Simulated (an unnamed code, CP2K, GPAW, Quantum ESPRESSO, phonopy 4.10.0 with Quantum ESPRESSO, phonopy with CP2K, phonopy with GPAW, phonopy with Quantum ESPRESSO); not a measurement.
**Si3Rh (Pm-3m): zone-centre modes from displaced atoms**

Is this structure of Si3Rh (Pm-3m) stable at the zone centre, and do the programs agree?

Program: Quantum ESPRESSO 7.5. Level of theory: DFT LDA, plane waves, GBRV ultrasoft pseudopotentials (first level). Results are calculated unless marked as measured.

The structure was built from a prototype and need not be the compound's stable phase.

**1. The starting structure**

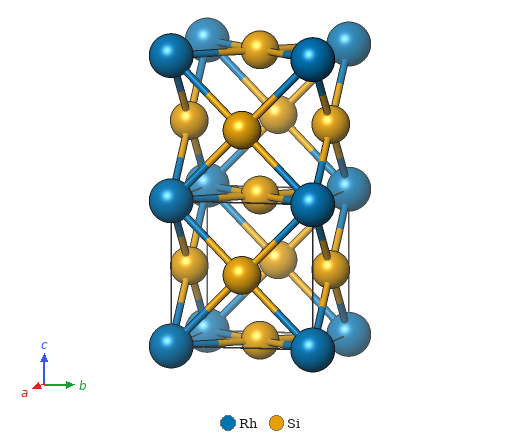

Start, viewed slightly off an axis; rhodium blue, silicon orange. 1×1×2 cells are drawn. Some periodic images of atoms are drawn too.

**2. A first look**

A cheap run with smearing and empty bands tells whether the crystal has a gap, which sets the smearing width and the k meshes later on.

This step: DFT PBEsol, scalar-relativistic, plane waves, PAW; PAW set soft_1 (unnamed code).

Contents of input.yaml:

```yaml
crystal:
  lattice:
    - [3.83821097, 0.0, 0.0]
    - [0.0, 3.83821097, 0.0]
    - [0.0, 0.0, 3.83821097]
  atoms:
    - { symbol: Rh, position: [0.0, 0.0, 0.0] }
    - { symbol: Si, position: [0.0, 0.5, 0.5] }
    - { symbol: Si, position: [0.5, 0.0, 0.5] }
    - { symbol: Si, position: [0.5, 0.5, 0.0] }
kpoints:
  mp_grid: { grid: [6, 6, 6] }
hamiltonian:
  xc: pbesol
  pseudopotentials: { kind: paw, paw: { folder: soft_1 }, xc_functional: pbe }
scf:
  occupations: { method: gaussian, width: 0.1 }
output:
  forces: true
  stress: true
  eigenvalues: true
```

Command:

```sh
$ dft run input.yaml --threads 4 --pin off --max-ram 9216MiB --backend cpu --events-out ev --progress --plain --runs-dir out
```

Numbers of over 12 decimals in the logs are rounded to 6 here.

The program printed:

```text
Engine: dft, aarch64-unknown-linux-gnu
Pseudopotentials: kind: paw
Pseudopotential: Rh, paw, valence charge 17, recommended cutoff 420 eV (normal), soft_1/Rh.paw
Pseudopotential: Si, paw, valence charge 4, recommended cutoff 420 eV (normal), soft_1/Si.paw
Functional definition: PBEsol
  exchange = pbesol_x
  correlation = pbesol_c
Crystal: 4 atoms, lattice volume = 56.544 Å³
Basis set: ecut = 420 eV, 1141 PW (Γ), exchange–correlation on 54×54×54 points (8 copies of the dense FFT grid, shifted against one another)
Bands: 19, of which v1, the nominal top of the filled ones, is band 15 counted from 1 (14 counted from 0)
Symmetry: 48 space group operations
Space group: Pm-3m (ITA 221), of the structure as read, at distance tolerance 3.8e-5 Å
k-points: 20 of 216
Non-local potential: Rh, projectors of the file, l = 0: 3, l = 1: 2, l = 2: 2, l = 3: 1
Non-local potential: Si, projectors of the file, l = 0: 2, l = 1: 2, l = 2: 1
[...]
E_closure    = 0.000000  (closes the sum)
  Σ components = -8202.912113   (vs F -8202.912113, Δ=0.00e0)
--- Forces (eV/Å), atoms counted from 1 ---
  atom   1  Rh    -0.00000000     0.00000000    -0.00000000
  atom   2  Si     0.00000000     0.00000000     0.00000000
  atom   3  Si    -0.00000000    -0.00000000     0.00000000
  atom   4  Si    -0.00000000     0.00000000    -0.00000000
  max |Σ_I F_I| component: 7.23e-31 eV/Å
--- Stress (GPa, compression-positive) ---
       -4.504158       0.000000       0.000000
       -0.000000      -4.504158       0.000000
       -0.000000       0.000000      -4.504158
  P = ⅓ Tr σ = -4.5042 GPa (-45.042 kbar)
--- Band table (eV; the first three rows and the last of 20) ---
  k-point 0: bands = [... 11 lower, 10.8898, 10.8898, 13.4289, 14.1241, 14.1241, 16.9064, 16.9064, 16.9064]
  k-point 1: bands = [... 11 lower, 11.2232, 11.2232, 13.3056, 13.8328, 15.2829, 16.6255, 16.6255, 17.1757]
  k-point 2: bands = [... 11 lower, 11.8762, 11.9992, 11.9992, 13.7965, 15.2167, 15.2167, 16.8271, 17.4423]
  k-point 19: bands = [... 11 lower, 11.7412, 11.7412, 12.6705, 13.3186, 13.3186, 13.3186, 22.3695, 22.3695]
[key lines of the parts left out:]
SCF converged after 8 iterations
Free energy (F): -8202.912113 eV
Fermi energy:    13.701422 eV
```

The job ended after 0.5 s (4 threads of Arm Neoverse V2, shared host; peak memory 0.27 GiB; 1.5 s of CPU time).

Worked out from the results:

- pressure: -4.504 GPa
- volume per atom: 14.14 Å³
- gap on the k-mesh: 0 eV

No gap opens on this mesh, so smearing is kept; the start stands at -4.5 GPa.

**3. Relaxing the cell, Quantum ESPRESSO LDA**

A level has its own equilibrium cell, which is sought here; levels that aren't relaxed below take the first one's cell. Plane waves with GBRV ultrasoft potentials: the basis doesn't move with the atoms and converges with the cutoff.

This step: DFT LDA, plane waves, GBRV ultrasoft pseudopotentials (Quantum ESPRESSO 7.5).

Contents of relax.py:

```python
import os
import numpy as np
from ase.io import read, write
from ase.calculators.espresso import Espresso, EspressoProfile
from ase.constraints import FixSymmetry
from ase.optimize import BFGS
from ase.filters import FrechetCellFilter

def calculator(label):
    return Espresso(profile=EspressoProfile(command='mpirun -n 4 pw.x -nk 4', pseudo_dir=os.path.abspath('pseudo')), directory=label,
                    pseudopotentials={'Rh': 'Rh.upf', 'Si': 'Si.upf'}, kpts=(12, 12, 12),
                    input_data=dict(ecutwfc=54.0, ecutrho=324.0, occupations='smearing', smearing='fd', degauss=0.00735, conv_thr=1e-10,
                                    mixing_beta=0.7, electron_maxstep=200, tprnfor=True, tstress=True, disk_io='none'))

atoms = read('POSCAR')
atoms.set_constraint(FixSymmetry(atoms, symprec=1e-3))
atoms.calc = calculator('relax')
opt = BFGS(FrechetCellFilter(atoms), trajectory='relax.traj')
if not opt.run(fmax=0.002, steps=80):
    raise RuntimeError('relaxation not converged')
print('cell', atoms.cell.cellpar().round(4), 'volume per atom', round(atoms.get_volume() / len(atoms), 4))
```

Contents of POSCAR:

```
Rh Si
 1.0000000000000000
     3.8382109700000000    0.0000000000000000    0.0000000000000000
     0.0000000000000000    3.8382109700000000    0.0000000000000000
     0.0000000000000000    0.0000000000000000    3.8382109700000000
 Rh  Si 
   1   3
Direct
  0.0000000000000000  0.0000000000000000  0.0000000000000000
  0.0000000000000000  0.5000000000000000  0.5000000000000000
  0.5000000000000000  0.0000000000000000  0.5000000000000000
  0.5000000000000000  0.5000000000000000  0.0000000000000000
```

Command:

```sh
$ python relax.py
```

The program printed:

```text
[clock times left out]
Step          Energy          fmax
BFGS:    0    -2723.914306        0.605539
BFGS:    1    -2723.929010        0.532673
BFGS:    2    -2723.976460        0.036242
BFGS:    3    -2723.976717        0.001764
cell [ 3.7736  3.7736  3.7736 90.     90.     90.    ] volume per atom 13.4345
```

The steps of the relaxation:

```tsv
step	energy less that of the first step (eV)	volume (Å³)
1	0.0000	56.54
2	-0.0147	56.18
3	-0.0622	53.58
4	-0.0624	53.74
```

```tsv
conventional cell, symmetrised	before	after	change
a (Å)	3.838	3.774	-1.7 %
b (Å)	3.838	3.774	-1.7 %
c (Å)	3.838	3.774	-1.7 %
volume (Å³/atom)	14.14	13.43	-5.0 %
```

The relaxed structure:

```xyz
4
Lattice="3.7736 0.0000 0.0000 0.0000 3.7736 0.0000 0.0000 0.0000 3.7736" Properties=species:S:1:pos:R:3 pbc="T T T"
Rh    0.0000    0.0000    0.0000
Si    0.0000    1.8868    1.8868
Si    1.8868    0.0000    1.8868
Si    1.8868    1.8868    0.0000
```

Worked out from the results:

```yaml
volume_per_atom: 13.43 Å³
```

The cutoff is raised for this step, since the stress converges more slowly than the forces and a low one would shrink the cell.

**4. Forces on displaced atoms, Quantum ESPRESSO LDA (own cell)**

At the zone centre all cells move alike, so single atoms of the unit cell are moved, by 0.02 Å along the few directions that symmetry leaves unlike.

Contents of forces.py:

```python
import os
import numpy as np
from ase.io import read, write
from ase.calculators.espresso import Espresso, EspressoProfile
from glob import glob

def calculator(label):
    return Espresso(profile=EspressoProfile(command='mpirun -n 4 pw.x -nk 4', pseudo_dir=os.path.abspath('pseudo')), directory=label,
                    pseudopotentials={'Rh': 'Rh.upf', 'Si': 'Si.upf'}, kpts=(12, 12, 12),
                    input_data=dict(ecutwfc=40.0, ecutrho=240.0, occupations='smearing', smearing='fd', degauss=0.00735, conv_thr=1e-10,
                                    mixing_beta=0.7, electron_maxstep=200, tprnfor=True, tstress=False, disk_io='none'))

forces = []
for name in sorted(glob('POSCAR-*')):
    atoms = read(name, format='vasp')
    atoms.calc = calculator(name.replace('POSCAR', 'disp'))
    forces.append(atoms.get_forces())
    print(name, 'energy', round(atoms.get_potential_energy(), 6), 'eV  largest force', round(float(abs(forces[-1]).max()), 5), 'eV/A', flush=True)
np.save('forces.npy', np.array(forces))
```

Contents of POSCAR:

```
Rh Si
 1.0000000000000000
     3.7736448999999994    0.0000000000000000    0.0000000000000000
     0.0000000000000000    3.7736448999999994    0.0000000000000000
     0.0000000000000000    0.0000000000000000    3.7736448999999994
 Rh  Si 
   1   3
Direct
  0.0000000000000000  0.0000000000000000  0.0000000000000000
  0.0000000000000000  0.5000000000000000  0.5000000000000000
  0.5000000000000000  0.0000000000000000  0.5000000000000000
  0.5000000000000000  0.5000000000000000  0.0000000000000000
```

Contents of displace.py:

```python
import phonopy
from phonopy.interface.calculator import read_crystal_structure, write_supercells_with_displacements

cell, info = read_crystal_structure('POSCAR', interface_mode='vasp')
ph = phonopy.Phonopy(cell, supercell_matrix=[1, 1, 1], primitive_matrix='P')
ph.generate_displacements(distance=0.02)
write_supercells_with_displacements('vasp', ph.supercell, ph.supercells_with_displacements)
ph.save('phonopy_disp.yaml')
print(len(ph.supercells_with_displacements), 'displaced supercells of', len(ph.supercell), 'atoms')
```

Command:

```sh
$ python displace.py
$ python forces.py
```

The program printed:

```text
POSCAR-001 energy -2723.964745 eV  largest force 0.07782 eV/A
POSCAR-002 energy -2723.963876 eV  largest force 0.05503 eV/A
```

The largest force components lie between 0.055 and 0.078 eV/Å. The forces are taken at 40 Ry, well under the cutoff of the relaxation, so they carry a larger basis error.

**5. From forces to phonons, Quantum ESPRESSO LDA (own cell)**

Forces over shifts give the constants, symmetry fills in the rest, and the drift of the forces is removed so that the acoustic modes vanish at Γ.

Contents of phonons.py:

```python
import numpy as np
import phonopy

ph = phonopy.load('phonopy_disp.yaml', produce_fc=False, is_nac=False)
f = np.load('forces.npy')
ph.forces = f - f.mean(axis=1, keepdims=True)
ph.produce_force_constants()
ph.symmetrize_force_constants()
ph.run_qpoints([[0, 0, 0]])
print('THz', np.round(ph.qpoints.frequencies[0], 3))
ph.set_irreps([0, 0, 0], degeneracy_tolerance=0.05)
ph.show_irreps()
```

Command:

```sh
$ python phonons.py
```

The program printed:

```text
THz [-4.497 -4.497 -4.497 -0.    -0.     0.     2.269  2.269  2.269  8.244
  8.244  8.244]

-------------------------------
  Irreducible representations
-------------------------------
q-point: [0. 0. 0.]
Point group: m-3m
Point group at q-point: m-3m

Original rotation matrices:

     1         2         3         4         5         6
 --------  --------  --------  --------  --------  --------
  1  0  0  -1  0  0   0 -1  0   0  1  0  -1  0  0   1  0  0
  0  1  0   0 -1  0   1  0  0  -1  0  0   0 -1  0   0  1  0
  0  0  1   0  0 -1   0  0  1   0  0 -1   0  0  1   0  0 -1

     7         8         9        10        11        12
 --------  --------  --------  --------  --------  --------
  0  1  0   0 -1  0   1  0  0  -1  0  0   0 -1  0   0  1  0
 -1  0  0   1  0  0   0 -1  0   0  1  0  -1  0  0   1  0  0
  0  0  1   0  0 -1   0  0 -1   0  0  1   0  0 -1   0  0  1

    13        14        15        16        17        18
 --------  --------  --------  --------  --------  --------
 -1  0  0   1  0  0   0  1  0   0 -1  0   0  0  1   0  0 -1
  0  1  0   0 -1  0   1  0  0  -1  0  0   1  0  0  -1  0  0
  0  0 -1   0  0  1   0  0 -1   0  0  1   0  1  0   0 -1  0

    19        20        21        22        23        24
 --------  --------  --------  --------  --------  --------
  0  0  1   0  0 -1   0  0  1   0  0 -1   0  0  1   0  0 -1
  0 -1  0   0  1  0  -1  0  0   1  0  0   0  1  0   0 -1  0
  1  0  0  -1  0  0   0 -1  0   0  1  0  -1  0  0   1  0  0

    25        26        27        28        29        30
 --------  --------  --------  --------  --------  --------
  0  0 -1   0  0  1   0  0 -1   0  0  1   0  0 -1   0  0  1
  1  0  0  -1  0  0   0 -1  0   0  1  0  -1  0  0   1  0  0
  0 -1  0   0  1  0  -1  0  0   1  0  0   0  1  0   0 -1  0

    31        32        33        34        35        36
 --------  --------  --------  --------  --------  --------
  0  0 -1   0  0  1   0  1  0   0 -1  0   1  0  0  -1  0  0
[...]
37        38        39        40        41        42
 --------  --------  --------  --------  --------  --------
[...]
43        44        45        46        47        48
 --------  --------  --------  --------  --------  --------
[...]
Transformation matrix:

 1.000  0.000  0.000
 0.000  1.000  0.000
 0.000  0.000  1.000

Rotation matrices after transformation matrix:

     E         i        C4        S4       C4^2       sgh
 --------  --------  --------  --------  --------  --------
[...]
C4        S4       C4^2       sgh       C2        sgd
 --------  --------  --------  --------  --------  --------
[...]
C4^2       sgh       C2        sgd       C3        S6
 --------  --------  --------  --------  --------  --------
[...]
C2        sgd       C3        S6        C4        S4
 --------  --------  --------  --------  --------  --------
[...]
C3        S6        C2        sgd       C3        S6
 --------  --------  --------  --------  --------  --------
[...]
C4        S4        C3        S6        C4        S4
 --------  --------  --------  --------  --------  --------
[...]
0  1  0   0 -1  0   0  0  1   0  0 -1   0  0  1   0  0 -1
  1  0  0  -1  0  0   1  0  0  -1  0  0   0 -1  0   0  1  0

    C3        S6        C2        sgd       C3        S6
 --------  --------  --------  --------  --------  --------
  0 -1  0   0  1  0  -1  0  0   1  0  0   0 -1  0   0  1  0
  0  0  1   0  0 -1   0  0  1   0  0 -1   0  0 -1   0  0  1
 -1  0  0   1  0  0   0  1  0   0 -1  0   1  0  0  -1  0  0

    C2        sgd       C3        S6        C4        S4
 --------  --------  --------  --------  --------  --------
 -1  0  0   1  0  0   0  1  0   0 -1  0   1  0  0  -1  0  0
  0  0 -1   0  0  1   0  0 -1   0  0  1   0  0 -1   0  0  1
  0 -1  0   0  1  0  -1  0  0   1  0  0   0  1  0   0 -1  0

Character table:

  1 (  -4.497): T1u
    ( 3,   0.0) ( 3, 180.0) ( 1,   0.0) ( 1, 180.0) ( 1, 180.0) ( 1,   0.0)
    ( 1,   0.0) ( 1, 180.0) ( 1, 180.0) ( 1,   0.0) ( 1, 180.0) ( 1,   0.0)
    ( 1, 180.0) ( 1,   0.0) ( 1, 180.0) ( 1,   0.0) ( 0,   0.0) ( 0,   0.0)
    ( 1, 180.0) ( 1,   0.0) ( 0,   0.0) ( 0,   0.0) ( 1,   0.0) ( 1, 180.0)
    ( 0,   0.0) ( 0,   0.0) ( 1, 180.0) ( 1,   0.0) ( 0,   0.0) ( 0,   0.0)
    ( 1,   0.0) ( 1, 180.0) ( 0,   0.0) ( 0,   0.0) ( 1,   0.0) ( 1, 180.0)
    ( 0,   0.0) ( 0,   0.0) ( 1, 180.0) ( 1,   0.0) ( 0,   0.0) ( 0,   0.0)
    ( 1, 180.0) ( 1,   0.0) ( 0,   0.0) ( 0,   0.0) ( 1,   0.0) ( 1, 180.0)

  4 (   0.000): T1u
    ( 3,   0.0) ( 3, 180.0) ( 1,   0.0) ( 1, 180.0) ( 1, 180.0) ( 1,   0.0)
    ( 1,   0.0) ( 1, 180.0) ( 1, 180.0) ( 1,   0.0) ( 1, 180.0) ( 1,   0.0)
    ( 1, 180.0) ( 1,   0.0) ( 1, 180.0) ( 1,   0.0) ( 0,   0.0) ( 0,   0.0)
    ( 1, 180.0) ( 1,   0.0) ( 0,   0.0) ( 0,   0.0) ( 1,   0.0) ( 1, 180.0)
    ( 0,   0.0) ( 0,   0.0) ( 1, 180.0) ( 1,   0.0) ( 0,   0.0) ( 0,   0.0)
    ( 1,   0.0) ( 1, 180.0) ( 0,   0.0) ( 0,   0.0) ( 1,   0.0) ( 1, 180.0)
    ( 0,   0.0) ( 0,   0.0) ( 1, 180.0) ( 1,   0.0) ( 0,   0.0) ( 0,   0.0)
    ( 1, 180.0) ( 1,   0.0) ( 0,   0.0) ( 0,   0.0) ( 1,   0.0) ( 1, 180.0)

  7 (   2.269): T2u
[...]
10 (   8.244): T1u
    ( 3,   0.0) ( 3, 180.0) ( 1,   0.0) ( 1, 180.0) ( 1, 180.0) ( 1,   0.0)
    ( 1,   0.0) ( 1, 180.0) ( 1, 180.0) ( 1,   0.0) ( 1, 180.0) ( 1,   0.0)
    ( 1, 180.0) ( 1,   0.0) ( 1, 180.0) ( 1,   0.0) ( 0,   0.0) ( 0,   0.0)
    ( 1, 180.0) ( 1,   0.0) ( 0,   0.0) ( 0,   0.0) ( 1,   0.0) ( 1, 180.0)
    ( 0,   0.0) ( 0,   0.0) ( 1, 180.0) ( 1,   0.0) ( 0,   0.0) ( 0,   0.0)
    ( 1,   0.0) ( 1, 180.0) ( 0,   0.0) ( 0,   0.0) ( 1,   0.0) ( 1, 180.0)
    ( 0,   0.0) ( 0,   0.0) ( 1, 180.0) ( 1,   0.0) ( 0,   0.0) ( 0,   0.0)
    ( 1, 180.0) ( 1,   0.0) ( 0,   0.0) ( 0,   0.0) ( 1,   0.0) ( 1, 180.0)
```

Worked out from the results:

```
highest optical zone-centre mode (no LO-TO term) : 275 cm⁻¹
lowest optical zone-centre mode                  : -150.0 cm⁻¹
```

No LO-TO term; unit eigenvectors of the mass-weighted matrix. The modes at Γ (shares of kinetic energy by element, %) (negative means imaginary):

```tsv
mode	frequency (cm⁻¹)	symmetry	Rh %	Si %
1	-150.0	T1u	41	59
2	-150.0	T1u	41	59
3	-150.0	T1u	41	59
4	0.0	T1u	55	45
5	0.0	T1u	55	45
6	0.0	T1u	55	45
7	75.7	T2u	0	100
8	75.7	T2u	0	100
9	75.7	T2u	0	100
10	275.0	T1u	4	96
11	275.0	T1u	4	96
12	275.0	T1u	4	96
```

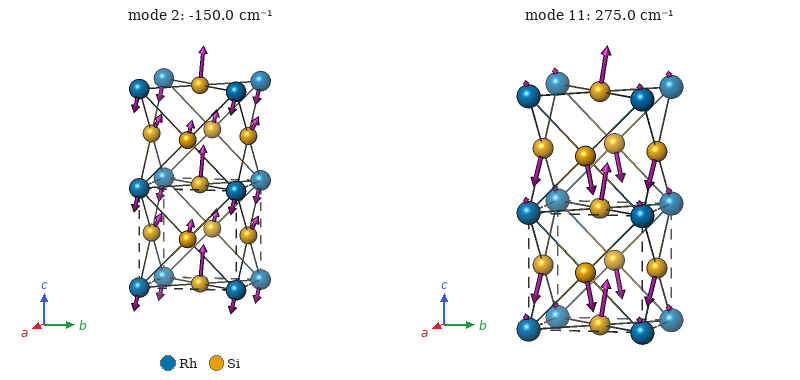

Displacement patterns of modes 2 and 11 at Γ; arrows are exaggerated. 1×1×2 cells are drawn. Some periodic images of atoms are drawn too.

The lowest optical mode at Γ is imaginary, 150i cm⁻¹.

**6. The level's own cell, GPAW LDA**

A level has its own equilibrium cell, which is sought here; levels that aren't relaxed below take the first one's cell. Plane waves don't move with the atoms and converge with the cutoff; the PAW setups add fixed atomic parts.

This step: DFT LDA, scalar-relativistic, plane waves, GPAW PAW setups (GPAW 26.7.0).

Contents of relax.py:

```python
import os
import numpy as np
from ase.io import read, write
from gpaw import GPAW, PW, FermiDirac
from ase.constraints import FixSymmetry
from ase.optimize import BFGS
from ase.filters import FrechetCellFilter

def calculator(label):
    return GPAW(mode=PW(650), xc='LDA', kpts={'size': (12, 12, 12), 'gamma': True}, occupations=FermiDirac(0.1),
                convergence={'forces': 1e-4, 'density': 1e-7}, maxiter=200, txt=label + '.txt')

atoms = read('POSCAR')
atoms.set_constraint(FixSymmetry(atoms, symprec=1e-3))
atoms.calc = calculator('relax')
opt = BFGS(FrechetCellFilter(atoms), trajectory='relax.traj')
if not opt.run(fmax=0.002, steps=80):
    raise RuntimeError('relaxation not converged')
print('cell', atoms.cell.cellpar().round(4), 'volume per atom', round(atoms.get_volume() / len(atoms), 4))
```

POSCAR is that of step 4.

Command:

```sh
$ mpirun -n 4 gpaw python relax.py
```

The program printed:

```text
[clock times left out]
Step          Energy          fmax
BFGS:    0      -26.142381        0.115314
BFGS:    1      -26.142919        0.099549
BFGS:    2      -26.144526        0.000954
cell [ 3.785  3.785  3.785 90.    90.    90.   ] volume per atom 13.5565
cell [ 3.785  3.785  3.785 90.    90.    90.   ] volume per atom 13.5565
cell [ 3.785  3.785  3.785 90.    90.    90.   ] volume per atom 13.5565
cell [ 3.785  3.785  3.785 90.    90.    90.   ] volume per atom 13.5565
```

Step by step:

```tsv
step	energy less that of the first step (eV)	volume (Å³)
1	0.0000	53.74
2	-0.0005	53.80
3	-0.0021	54.23
```

```tsv
conventional cell, symmetrised	before	after	change
a (Å)	3.774	3.785	+0.3 %
b (Å)	3.774	3.785	+0.3 %
c (Å)	3.774	3.785	+0.3 %
volume (Å³/atom)	13.43	13.56	+0.9 %
```

The relaxed structure:

```xyz
4
Lattice="3.7850 0.0000 0.0000 0.0000 3.7850 0.0000 0.0000 0.0000 3.7850" Properties=species:S:1:pos:R:3 pbc="T T T"
Rh    0.0000    0.0000    0.0000
Si    0.0000    1.8925    1.8925
Si    1.8925    0.0000    1.8925
Si    1.8925    1.8925    0.0000
```

Numbers from this step:

| Property | Result |
| --- | --- |
| volume per atom | 13.56 Å³ |

Its volume is 0.9 % above that of the first level. The cutoff is raised for this step, since the stress converges more slowly than the forces and a low one would shrink the cell.

**7. Displaced cells, GPAW LDA (own cell)**

Contents of forces.py:

```python
import os
import numpy as np
from ase.io import read, write
from gpaw import GPAW, PW, FermiDirac
from glob import glob
from ase.parallel import parprint, world

def calculator(label):
    return GPAW(mode=PW(500), xc='LDA', kpts={'size': (12, 12, 12), 'gamma': True}, occupations=FermiDirac(0.1),
                convergence={'forces': 1e-4, 'density': 1e-7}, maxiter=200, txt=label + '.txt')

forces = []
for name in sorted(glob('POSCAR-*')):
    atoms = read(name, format='vasp')
    atoms.calc = calculator(name.replace('POSCAR', 'disp'))
    forces.append(atoms.get_forces())
    parprint(name, 'energy', round(atoms.get_potential_energy(), 6), 'eV  largest force', round(float(abs(forces[-1]).max()), 5), 'eV/A', flush=True)
if world.rank == 0:
    np.save('forces.npy', np.array(forces))
```

Contents of POSCAR:

```
Rh Si
 1.0000000000000000
     3.7850299000000018    0.0000000000000000    0.0000000000000000
     0.0000000000000000    3.7850299000000018    0.0000000000000000
     0.0000000000000000    0.0000000000000000    3.7850299000000018
 Rh  Si 
   1   3
Direct
  0.0000000000000000  0.0000000000000000  0.0000000000000000
  0.0000000000000000  0.4999999999999999  0.4999999999999999
  0.4999999999999999  0.0000000000000000  0.4999999999999999
  0.4999999999999999  0.4999999999999999  0.0000000000000000
```

displace.py is that of step 4.

Command:

```sh
$ python displace.py
$ mpirun -n 4 gpaw python forces.py
```

The program printed:

```text
POSCAR-001 energy -26.110989 eV  largest force 0.07678 eV/A
POSCAR-002 energy -26.110113 eV  largest force 0.0543 eV/A
```

Numbers from this step:

```yaml
net_force_left_over_by_displaced_cell: 0, 0 eV/Å
```

The largest force components lie between 0.054 and 0.077 eV/Å.

(Continued in part 2 of 3.)

[Host names and launcher messages were left out of these logs when they were recorded.]

[Logs are printed without paths, hosts, clocks, repeated set-up lines and the standing remarks that a program may print on its own settings, such as how far it seeks lower states.]

[Hosts, paths, dates, database ids (printed as entryN), source tags and the programs' standing remarks are cut or masked in the printed files.]
